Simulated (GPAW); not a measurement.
# What passes: C chain with one bond drawn out by 1.4 Å

The transmission of a C chain with one bond drawn out by 1.4 Å, at zero bias (LDA in GPAW, DZP basis). The scale is logarithmic. The atoms stand where they were built, without relaxation. Both spins are treated alike.

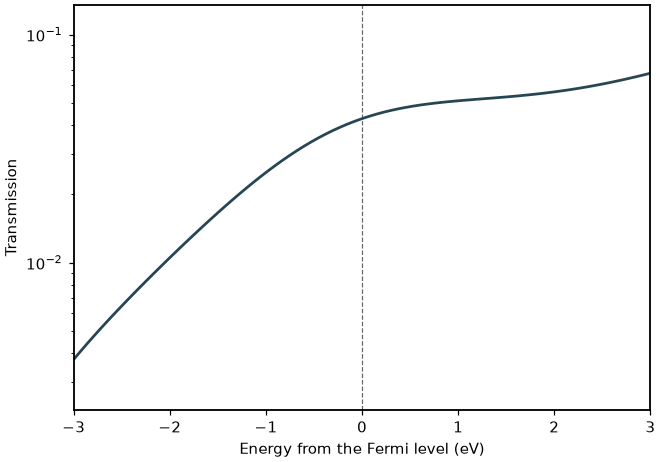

At the Fermi level the lead offers two channels for each spin, of which 0.0428 gets through. That makes a conductance of 0.0428 G₀ (G₀ = 2e²/h). Over the window the transmission spans 1.3 powers of ten, from 0.0038 at −3.0 eV to 0.068 at 3.0 eV. The leads are straight, evenly spaced chains, which a free chain of such atoms needn't be.

Unless a measurement is named, the values are calculated.

Run time: 11 s on 1 thread of AMD EPYC 9R45 (Zen 5), shared host (GPAW, transmission, LDA, LCAO, C, 12 atoms, k-mesh 1×1×5, basis dzp, transverse mesh 1×1).
